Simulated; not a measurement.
# AlGeH5Te: molecular dynamics

Purpose: to follow the molecule's vibrations and see whether its bonds hold. The start is relaxed first. Runs: 40 steps of 2.5 fs at constant energy, with velocities drawn for 500 K; 150 steps of 0.5 fs under a Nosé-Hoover thermostat at 300 K. SMILES of the start: [GeH3][AlH][TeH].

Program: an electronic-structure code. Level of theory: RKS r2SCANh-D4/def2-SVP. These are calculated values, not measurements.

### Step 1. The structure to begin with

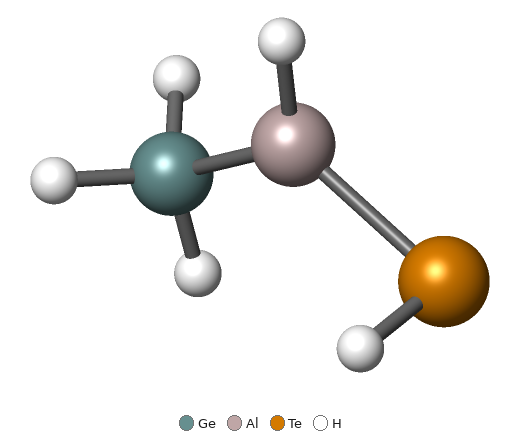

Start, viewed from a free direction; germanium teal, aluminium light grey, tellurium orange, hydrogen white.

Structure file:

```xyz
8

Ge   -0.8991    1.1382   -0.0806
Al    0.9679   -0.2995   -0.3783
Te    0.6115   -2.8812   -0.2944
H    -2.1493    0.3409    0.1214
H    -1.1162    2.0505   -1.3785
H    -0.7177    2.1112    1.1382
H     2.4531    0.3199   -0.6124
H     0.9420   -2.8371    1.4289
```

### Step 2. Relaxing the start

File input.yaml:

```yaml
crystal:
  periodic: [false, false, false]
  atoms:
    - { symbol: Ge, position_ang: [-0.8991, 1.1382, -0.0806] }
    - { symbol: Al, position_ang: [0.9679, -0.2995, -0.3783] }
    - { symbol: Te, position_ang: [0.6115, -2.8812, -0.2944] }
    - { symbol: H, position_ang: [-2.1493, 0.3409, 0.1214] }
    - { symbol: H, position_ang: [-1.1162, 2.0505, -1.3785] }
    - { symbol: H, position_ang: [-0.7177, 2.1112, 1.1382] }
    - { symbol: H, position_ang: [2.4531, 0.3199, -0.6124] }
    - { symbol: H, position_ang: [0.942, -2.8371, 1.4289] }
basis:
  gaussian: { orbitals: def2-SVP }
hamiltonian:
  xc: r2scanh
  dispersion: d4
relax:
  f_tol: 0.02
  max_steps: 40
```

Command:

```sh
$ dft run input.yaml --threads 2 --pin off --max-ram 3072MiB --backend cpu --events-out ev --progress --plain --runs-dir out
```

What it wrote (excerpt; [...] marks lines left out):

```text
Warning: RAYON_NUM_THREADS=2 ignored (pool sized by the plan → 2); use --threads N
[...]
Functional definition: r2SCANh
[...]
1167 factors; integrals over basis functions are off by at most 3.6e-4 eV
[...]
mean field -70482.09928393 eV, -2590.1693742017 hartree, gradient 5.2e-5 eV, S^2 0.000000; 0 other end points of the search recorded, 0 dependent functions left out
[...]
reference -70482.09929474 eV, -2590.1693745988 hartree; 37, 37 occupied and 64, 64 virtual orbitals, 1167 factors
relax step   1: F+E_penalty+E_count = -70482.14536040 eV  Δ(F+E_penalty+E_count) = +0.000e0 eV  max|allowed force component| = 1.507e0 eV/Å  Δτ_max = 0.0000 Å  (25 SCF iters, accepted)
[...]
relax step   4: F+E_penalty+E_count = -70482.31826958 eV  Δ(F+E_penalty+E_count) = -2.842e-3 eV  max|allowed force component| = 2.193e-2 eV/Å  Δτ_max = 0.0186 Å  (29 SCF iters, accepted)
[...]
relax step   7: F+E_penalty+E_count = -70482.33915704 eV  Δ(F+E_penalty+E_count) = -1.662e-2 eV  max|allowed force component| = 4.799e-1 eV/Å  Δτ_max = 0.1959 Å  (27 SCF iters, accepted)
[...]
relax step  10: F+E_penalty+E_count = -70482.51876136 eV  Δ(F+E_penalty+E_count) = -7.697e-2 eV  max|allowed force component| = 5.207e-1 eV/Å  Δτ_max = 0.2000 Å  (27 SCF iters, accepted)
[...]
relax step  13: F+E_penalty+E_count = -70482.66958883 eV  Δ(F+E_penalty+E_count) = -4.731e-2 eV  max|allowed force component| = 1.701e-1 eV/Å  Δτ_max = 0.2000 Å  (28 SCF iters, accepted)
[...]
relax step  14: F+E_penalty+E_count = -70482.67618315 eV  Δ(F+E_penalty+E_count) = -6.594e-3 eV  max|allowed force component| = 1.459e-2 eV/Å  Δτ_max = 0.0884 Å  (27 SCF iters, accepted)
[...]
relax step  15: F+E_penalty+E_count = -70482.67661212 eV  Δ(F+E_penalty+E_count) = -4.290e-4 eV  max|allowed force component| = 1.927e-2 eV/Å  Δτ_max = 0.0343 Å  (27 SCF iters, accepted)
1167 factors; integrals over basis functions are off by at most 4.1e-4 eV
[...]
mean field -70482.63078869 eV, -2590.1889066412 hartree, gradient 8.2e-6 eV, S^2 0.000000; 1 other end points of the search recorded, 0 dependent functions left out
[...]
reference -70482.63079938 eV, -2590.1889070340 hartree; 37, 37 occupied and 64, 64 virtual orbitals, 1167 factors
Total energy: -70482.67662281 eV, -2590.1905910142 hartree
Atom 0 at    -0.999365     1.265959    -0.155119 Å, force     0.007651    -0.016362     0.003634 eV/Å
Atom 1 at     0.871795    -0.326449     0.011862 Å, force     0.006759     0.002765     0.000476 eV/Å
Atom 2 at     0.251020    -2.746931     0.390141 Å, force     0.019274    -0.005345    -0.000680 eV/Å
Atom 3 at    -2.360319     0.573352     0.025686 Å, force     0.002679     0.015039    -0.004773 eV/Å
Atom 4 at    -1.021175     1.966947    -1.524957 Å, force    -0.009231     0.006066     0.012300 eV/Å
Atom 5 at    -0.905380     2.373163     0.909385 Å, force    -0.005462    -0.000279    -0.012883 eV/Å
Atom 6 at     2.407368     0.051827    -0.103121 Å, force    -0.007866    -0.006400     0.000851 eV/Å
Atom 7 at     1.848255    -3.214969     0.390424 Å, force    -0.013804     0.004516     0.001073 eV/Å
Dipole moment:     0.116121     0.011837    -0.005296 e Å
```

Run time: 2.3 min. Hardware: 2 threads of Arm Neoverse N1, shared host; peak memory 0.27 GiB.

Step by step:

```tsv
step	energy from step 1 (eV)	largest force component (eV/Å)
1	0.0000	1.5075
2	-0.1049	1.4597
3	-0.1701	0.2423
4	-0.1729	0.0219
5	-0.1753	0.0413
6	-0.1772	0.0449
7	-0.1938	0.4799
8	-0.2301	0.7101
9	-0.2964	0.6794
10	-0.3734	0.5207
11	-0.4263	0.3939
12	-0.4769	0.5584
13	-0.5242	0.1701
14	-0.5308	0.0146
15	-0.5313	0.0193
```

Step 1 is the start.

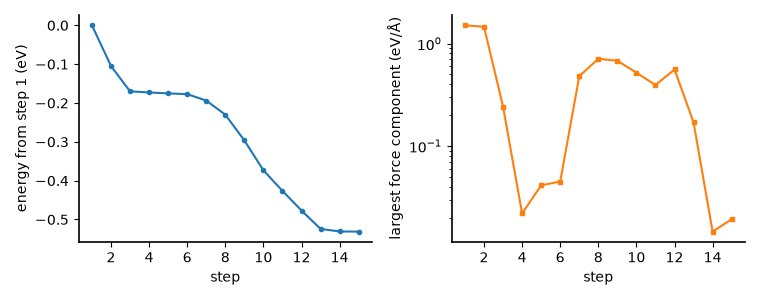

How energy and force went from step to step.

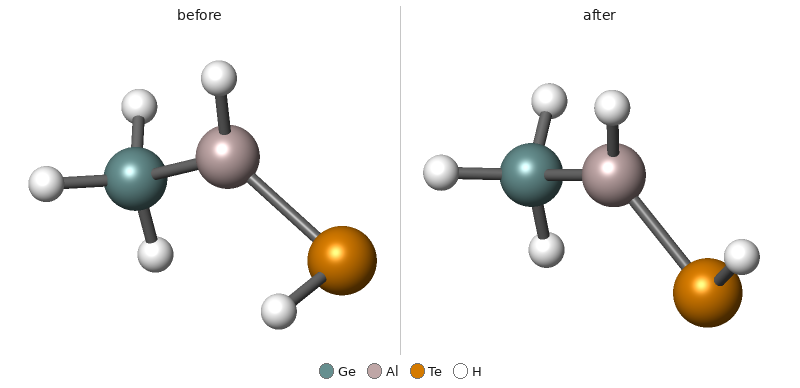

Before and after, at one scale.

After: Bond lengths: Ge1–Al2 2.463 Å, Al2–Te3 2.527 Å, Ge1–H4 1.538 Å, Ge1–H5 1.539 Å, Ge1–H6 1.539 Å, Al2–H7 1.586 Å, Te3–H8 1.664 Å. Angles: Ge1–Al2–Te3 116.3°, Ge1–Al2–H7 125.2°, Te3–Al2–H7 118.5°, Al2–Ge1–H4 111.9°, Al2–Ge1–H5 111.4°, Al2–Ge1–H6 111.8°, H4–Ge1–H5 107.3°, H4–Ge1–H6 107.3°, H5–Ge1–H6 106.8°, Al2–Te3–H8 91.9°.

### Step 3. Run 1

40 steps of 2.5 fs at constant energy, with velocities drawn for 500 K, from the relaxed start.

File input.yaml:

```yaml
crystal:
  periodic: [false, false, false]
  atoms:
    - { symbol: Ge, position_ang: [-0.999365, 1.265959, -0.155119] }
    - { symbol: Al, position_ang: [0.871795, -0.326449, 0.011862] }
    - { symbol: Te, position_ang: [0.25102, -2.746931, 0.390141] }
    - { symbol: H, position_ang: [-2.360319, 0.573352, 0.025686] }
    - { symbol: H, position_ang: [-1.021175, 1.966947, -1.524957] }
    - { symbol: H, position_ang: [-0.90538, 2.373163, 0.909385] }
    - { symbol: H, position_ang: [2.407368, 0.051827, -0.103121] }
    - { symbol: H, position_ang: [1.848255, -3.214969, 0.390424] }
basis:
  gaussian: { orbitals: def2-SVP }
hamiltonian:
  xc: r2scanh
  dispersion: d4
md:
  timestep: 2.5
  n_steps: 40
  ensemble: nve
  temperature: 500.0
  initial_velocities: maxwell_boltzmann
  seed: 226921
```

Command:

```sh
$ dft run input.yaml --threads 2 --pin off --max-ram 3072MiB --backend cpu --events-out ev --progress --plain --runs-dir out
```

What it wrote (excerpt; [...] marks lines left out):

```text
Warning: RAYON_NUM_THREADS=2 ignored (pool sized by the plan → 2); use --threads N
[...]
[... 1 set-up line as earlier in the session ...]
[...]
1167 factors; integrals over basis functions are off by at most 3.0e-4 eV
[...]
mean field -70482.63080486 eV, -2590.1889072355 hartree, gradient 1.8e-5 eV, S^2 0.000000; 0 other end points of the search recorded, 0 dependent functions left out
[...]
reference -70482.63081556 eV, -2590.1889076289 hartree; 37, 37 occupied and 64, 64 virtual orbitals, 1167 factors
md step     0: t =     0.00 fs  T =   500.0 K  F+E_penalty+E_count = -70482.67662829 eV  E_kin = 0.387780 eV  conserved = -70482.28884830 eV  (25 SCF iters)
[...]
md step    10: t =    25.00 fs  T =   168.3 K  F+E_penalty+E_count = -70482.39861644 eV  E_kin = 0.130545 eV  conserved = -70482.26807107 eV  (25 SCF iters, 5 dispersion substeps)
[...]
md step    40: t =   100.00 fs  T =   177.1 K  F+E_penalty+E_count = -70482.40460237 eV  E_kin = 0.137339 eV  conserved = -70482.26726341 eV  (25 SCF iters, 5 dispersion substeps)
Total energy: -70482.40461299 eV, -2590.1805948378 hartree
Atom 0 at    -0.998535     1.114886    -0.122422 Å, force    -0.053271    -1.418429    -1.111396 eV/Å
Atom 1 at     1.112663    -0.299547    -0.074623 Å, force    -0.897849    -0.179802     0.721862 eV/Å
Atom 2 at     0.201912    -2.659432     0.381953 Å, force    -0.206268     0.385617    -0.221808 eV/Å
Atom 3 at    -2.273396     0.140384    -0.250643 Å, force     0.840649     0.595968    -0.142559 eV/Å
Atom 4 at    -0.942542     2.109279    -1.289026 Å, force    -0.225283     0.041753    -0.091286 eV/Å
Atom 5 at    -1.298401     1.884640     1.101254 Å, force    -0.003595     0.630971     1.021460 eV/Å
Atom 6 at     2.608340     0.086066     0.233306 Å, force     0.140068     0.042137    -0.200582 eV/Å
Atom 7 at     1.583994    -3.381125     0.898067 Å, force     0.405549    -0.098213     0.024308 eV/Å
Dipole moment:     0.244297     0.082456    -0.089262 e Å
```

Wall time 5.8 min (2 threads of Arm Neoverse N1, shared host); peak memory 0.27 GiB.

### Step 4. What the atoms did

One step in 3; energies are changes from step 0:

```tsv
time (fs)	T (K)	potential energy change (meV/atom)	total energy change (meV/atom)
0.0	500	0.0	0.00
7.5	382	12.0	0.60
15.0	277	22.2	0.60
22.5	215	28.6	1.02
30.0	244	26.0	1.18
37.5	311	20.0	1.65
45.0	283	22.6	1.47
52.5	276	23.3	1.64
60.0	283	22.3	1.25
67.5	342	16.2	0.84
75.0	337	16.4	0.50
82.5	262	23.8	0.81
90.0	240	25.6	0.46
97.5	209	29.6	1.36
100.0	177	34.0	2.70
```

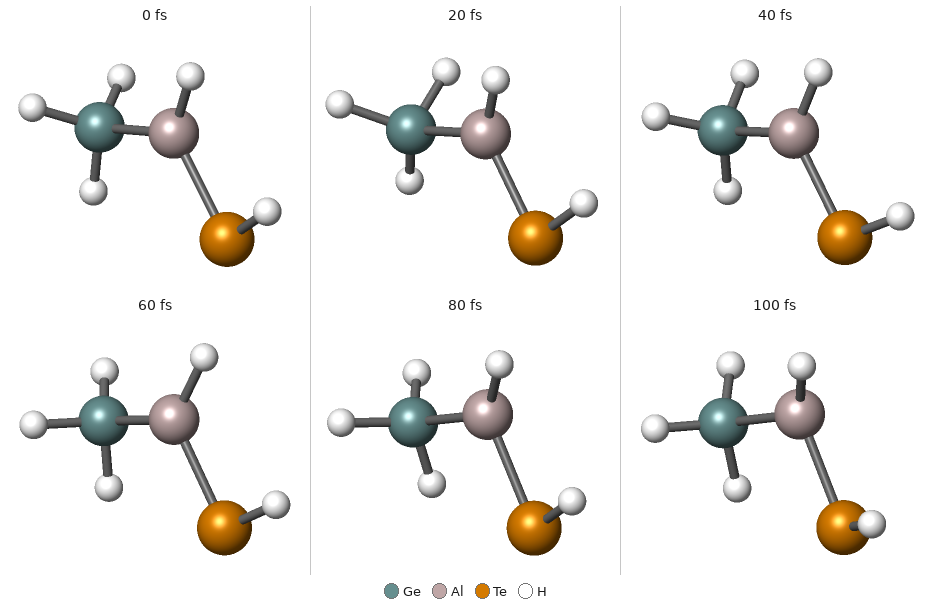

Six frames of the run, seen from a free direction. Sticks join atoms within a bonding distance in each frame.

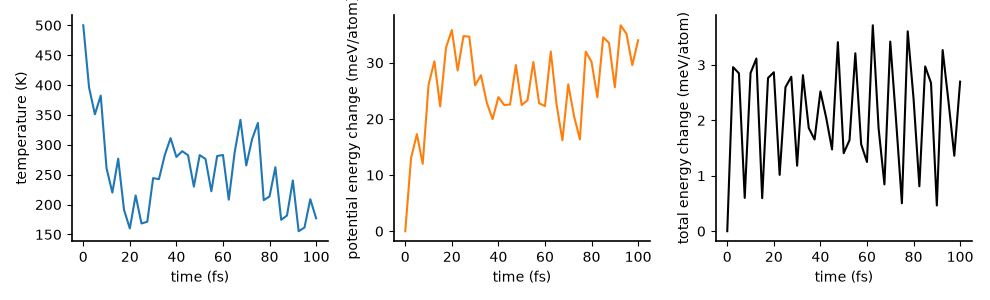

Time series of the run, each on its own scale.

### Step 5. Frames from the trajectory

Positions (Å) and forces (eV/Å):

```xyz
8
time_fs=12.5 T=220 dE=0.2421
Ge   -0.991    1.226   -0.137   -0.482   -1.060   -1.378
Al    0.870   -0.354   -0.009    0.743    0.674    0.434
Te    0.245   -2.719    0.389   -0.304   -0.360   -0.032
H    -2.446    0.634   -0.335    0.677    0.253    0.397
H    -0.712    1.784   -1.550   -0.020    0.160   -0.127
H    -0.943    2.421    0.722   -0.122    0.865    0.842
H     2.466    0.108    0.018   -0.855   -0.281   -0.154
H     1.830   -3.100    0.194    0.363   -0.251    0.018
8
time_fs=25.0 T=168 dE=0.2780
Ge   -0.979    1.189   -0.132   -0.914   -0.653   -0.981
Al    0.869   -0.358   -0.006    0.407    0.519    0.444
Te    0.239   -2.696    0.387   -0.396   -0.668    0.030
H    -2.491    0.686   -0.302    1.023    0.098    0.008
H    -0.508    1.759   -1.497   -0.304    0.133   -0.154
H    -1.106    2.387    0.723    0.110    0.841    0.782
H     2.408    0.085   -0.076   -0.264   -0.063   -0.126
H     1.781   -3.178    0.084    0.339   -0.208   -0.002
8
time_fs=37.5 T=311 dE=0.1597
Ge   -0.970    1.163   -0.137   -0.851    0.501   -0.395
Al    0.881   -0.337    0.019   -0.371   -0.161    0.095
Te    0.233   -2.683    0.385   -0.233   -0.772    0.109
H    -2.384    0.493   -0.301    0.534    0.244    0.168
H    -0.703    1.895   -1.489   -0.121   -0.064    0.191
H    -1.058    2.292    0.910   -0.051   -0.131   -0.030
H     2.302    0.054   -0.327    1.058    0.282   -0.177
H     1.712   -3.375    0.064    0.035    0.102    0.040
8
time_fs=50.0 T=283 dE=0.1798
Ge   -0.969    1.148   -0.146   -0.224    1.122    0.813
Al    0.922   -0.309    0.036    0.545   -0.138   -0.636
Te    0.225   -2.678    0.384    0.083   -0.577    0.105
H    -2.221    0.292   -0.159   -0.401   -0.115    0.059
H    -1.035    2.060   -1.395    0.114   -0.122    0.196
H    -1.033    2.093    1.151   -0.094   -0.481   -0.815
H     2.358    0.052   -0.510    0.201   -0.003    0.192
H     1.697   -3.448    0.105   -0.225    0.313    0.086
8
time_fs=62.5 T=208 dE=0.2561
Ge   -0.978    1.141   -0.149    0.419    1.262    1.371
Al    0.995   -0.289    0.020    0.921   -0.018   -0.717
Te    0.214   -2.678    0.384    0.492   -0.062   -0.007
H    -2.123    0.215   -0.008   -0.987   -0.758   -0.217
H    -1.235    2.167   -1.260    0.115   -0.128   -0.042
H    -1.169    1.937    1.243    0.294   -0.300   -0.871
H     2.578    0.022   -0.399   -0.876   -0.162    0.393
H     1.772   -3.307    0.200   -0.379    0.167    0.090
8
time_fs=75.0 T=337 dE=0.1308
Ge   -0.993    1.135   -0.138    0.508    0.190    0.183
Al    1.073   -0.279   -0.025   -0.253   -0.178    0.060
Te    0.205   -2.677    0.385    0.553    0.428   -0.142
H    -2.122    0.121   -0.201   -0.315   -0.228    0.096
H    -1.283    2.132   -1.264    0.192    0.037   -0.117
H    -1.124    1.943    1.176   -0.059   -0.106   -0.080
H     2.668   -0.016    0.001   -0.448   -0.016   -0.067
H     1.812   -3.143    0.373   -0.177   -0.128    0.067
8
time_fs=87.5 T=182 dE=0.2683
Ge   -1.002    1.128   -0.126    0.471   -1.311   -1.219
Al    1.121   -0.282   -0.066   -2.086   -0.449    0.388
Te    0.201   -2.671    0.385    0.239    0.564   -0.248
H    -2.164    0.077   -0.312    0.381    0.462    0.202
H    -1.087    2.067   -1.331   -0.054    0.166   -0.038
H    -1.173    1.909    1.120   -0.222    0.525    0.866
H     2.571   -0.003    0.266    1.094    0.247   -0.011
H     1.749   -3.192    0.631    0.176   -0.204    0.061
8
time_fs=100.0 T=177 dE=0.2720
Ge   -0.999    1.115   -0.122   -0.053   -1.418   -1.111
Al    1.113   -0.299   -0.075   -0.898   -0.180    0.722
Te    0.202   -2.659    0.382   -0.206    0.386   -0.222
H    -2.273    0.140   -0.251    0.841    0.596   -0.143
H    -0.943    2.109   -1.289   -0.225    0.042   -0.091
H    -1.298    1.885    1.101   -0.004    0.631    1.022
H     2.608    0.086    0.233    0.140    0.042   -0.201
H     1.584   -3.381    0.898    0.406   -0.098    0.024
```

Reading of run 1. The temperature starts at 500 K and averages 242 K in the second half, where it ranges from 155 to 342 K; a mean near half the start is what vibrations about a minimum give, since they share energy equally between motion and strain. The total energy strays from its start by at most 3.71 meV/atom, 15 % of the mean kinetic energy, which is poor: the step of 2.5 fs is too long for the fastest motion. No bond forms or breaks.

### Step 6. Run 2

150 steps of 0.5 fs under a Nosé-Hoover thermostat at 300 K, starting from the last frame of an earlier run, with new velocities.

File input.yaml:

```yaml
crystal:
  periodic: [false, false, false]
  atoms:
    - { symbol: Ge, position_ang: [-0.998535, 1.114886, -0.122422] }
    - { symbol: Al, position_ang: [1.112663, -0.299547, -0.074623] }
    - { symbol: Te, position_ang: [0.201912, -2.659432, 0.381953] }
    - { symbol: H, position_ang: [-2.273396, 0.140384, -0.250643] }
    - { symbol: H, position_ang: [-0.942542, 2.109279, -1.289026] }
    - { symbol: H, position_ang: [-1.298401, 1.88464, 1.101254] }
    - { symbol: H, position_ang: [2.60834, 0.086066, 0.233306] }
    - { symbol: H, position_ang: [1.583994, -3.381125, 0.898067] }
basis:
  gaussian: { orbitals: def2-SVP }
hamiltonian:
  xc: r2scanh
  dispersion: d4
md:
  timestep: 0.5
  n_steps: 150
  ensemble: nvt_nose_hoover
  temperature: 300.0
  initial_velocities: maxwell_boltzmann
  seed: 120174
  nose_hoover: { tau: 300.0, chain_length: 1 }
```

Command:

```sh
$ dft run input.yaml --threads 2 --pin off --max-ram 3072MiB --backend cpu --events-out ev --progress --plain --runs-dir out
```

What it wrote (excerpt; [...] marks lines left out):

```text
Warning: RAYON_NUM_THREADS=2 ignored (pool sized by the plan → 2); use --threads N
[...]
[... 1 set-up line as earlier in the session ...]
[...]
1167 factors; integrals over basis functions are off by at most 2.9e-4 eV
[...]
mean field -70482.35797948 eV, -2590.1788810876 hartree, gradient 4.5e-5 eV, S^2 0.000000; 0 other end points of the search recorded, 0 dependent functions left out
[...]
reference -70482.35799015 eV, -2590.1788814799 hartree; 37, 37 occupied and 64, 64 virtual orbitals, 1167 factors
md step     0: t =     0.00 fs  T =   300.0 K  F+E_penalty+E_count = -70482.40459548 eV  E_kin = 0.232668 eV  conserved = -70482.17192748 eV  (25 SCF iters)
[...]
md step    19: t =     9.50 fs  T =   243.5 K  F+E_penalty+E_count = -70482.36094889 eV  E_kin = 0.188851 eV  conserved = -70482.17210821 eV  (28 SCF iters)
[...]
md step    38: t =    19.00 fs  T =   292.1 K  F+E_penalty+E_count = -70482.39858281 eV  E_kin = 0.226525 eV  conserved = -70482.17215022 eV  (30 SCF iters)
[...]
md step    57: t =    28.50 fs  T =   362.4 K  F+E_penalty+E_count = -70482.45267847 eV  E_kin = 0.281044 eV  conserved = -70482.17187536 eV  (27 SCF iters)
[...]
md step    74: t =    37.00 fs  T =   267.9 K  F+E_penalty+E_count = -70482.37925105 eV  E_kin = 0.207778 eV  conserved = -70482.17176615 eV  (26 SCF iters)
md step    75: t =    37.50 fs  T =   259.6 K  F+E_penalty+E_count = -70482.37271201 eV  E_kin = 0.201305 eV  conserved = -70482.17170211 eV  (26 SCF iters)
```

### Step 7. The log goes on: dynamics from the last frame of an earlier run

Output, continued (excerpt; [...] marks lines left out):

```text
md step    76: t =    38.00 fs  T =   256.5 K  F+E_penalty+E_count = -70482.37035937 eV  E_kin = 0.198956 eV  conserved = -70482.17169979 eV  (26 SCF iters)
[...]
md step    94: t =    47.00 fs  T =   246.2 K  F+E_penalty+E_count = -70482.36254726 eV  E_kin = 0.190958 eV  conserved = -70482.17194094 eV  (26 SCF iters)
[...]
md step   112: t =    56.00 fs  T =   332.2 K  F+E_penalty+E_count = -70482.42929548 eV  E_kin = 0.257671 eV  conserved = -70482.17208557 eV  (29 SCF iters)
[...]
md step   130: t =    65.00 fs  T =   439.0 K  F+E_penalty+E_count = -70482.51185520 eV  E_kin = 0.340484 eV  conserved = -70482.17191410 eV  (28 SCF iters)
[...]
md step   148: t =    74.00 fs  T =   337.2 K  F+E_penalty+E_count = -70482.43287511 eV  E_kin = 0.261504 eV  conserved = -70482.17177746 eV  (28 SCF iters)
[...]
md step   150: t =    75.00 fs  T =   341.2 K  F+E_penalty+E_count = -70482.43609911 eV  E_kin = 0.264616 eV  conserved = -70482.17186819 eV  (24 SCF iters)
Total energy: -70482.43610966 eV, -2590.1817523188 hartree
Atom 0 at    -0.979766     1.143569    -0.131291 Å, force    -1.098344    -1.565132     0.045814 eV/Å
Atom 1 at     0.977881    -0.339605    -0.072199 Å, force    -0.344116     0.374119     0.440512 eV/Å
Atom 2 at     0.219124    -2.669613     0.398323 Å, force     0.561136    -0.510896    -0.303298 eV/Å
Atom 3 at    -2.032136     0.462714    -1.123547 Å, force     0.566228     0.439173     0.393751 eV/Å
Atom 4 at    -0.579797     2.439636    -0.697610 Å, force     0.099512     1.296627    -0.410970 eV/Å
Atom 5 at    -1.832569     1.298746     1.166904 Å, force     0.413510     0.083896    -0.240703 eV/Å
Atom 6 at     2.463856     0.180539    -0.066208 Å, force     0.186223    -0.135824    -0.190691 eV/Å
Atom 7 at     1.735256    -3.248116    -0.084652 Å, force    -0.384150     0.018037     0.265585 eV/Å
Dipole moment:     0.201528    -0.017139    -0.057204 e Å
```

It took 21 min on 2 threads of Arm Neoverse N1, shared host; peak memory 0.27 GiB.

[end of part 1 of 2]
